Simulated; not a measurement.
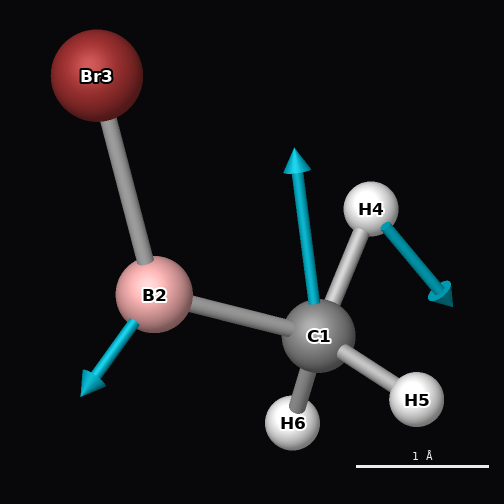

Arrows show the forces on the atoms, 2 Å of arrow for 1 eV/Å; forces under a tenth of the largest aren't drawn. The species is neutral and a spin doublet. Level of theory: PBE0-D4/def2-TZVP.

**On which atom is the force largest, and how large is it?**

On C1: 0.61 eV/Å.

**Which bond do the forces act along most?**

C1–H4, now 1.099 Å: the forces pull its atoms together, so a first step downhill shortens it.

List the force components in the frame of the picture (x right, y up, z towards the viewer), in eV/Å.

| atom | Fx | Fy | Fz |
| --- | --- | --- | --- |
| C1 | −0.08 | 0.59 | 0.10 |
| B2 | −0.21 | −0.29 | 0.09 |
| Br3 | 0.02 | 0.00 | 0.02 |
| H4 | 0.26 | −0.31 | −0.20 |
| H5 | 0.00 | 0.00 | 0.00 |
| H6 | 0.00 | 0.00 | 0.00 |

Time and hardware: the run behind this (6 atoms in its input) took 11 s of wall time on 4 threads (processor not recorded). The program was a development build.
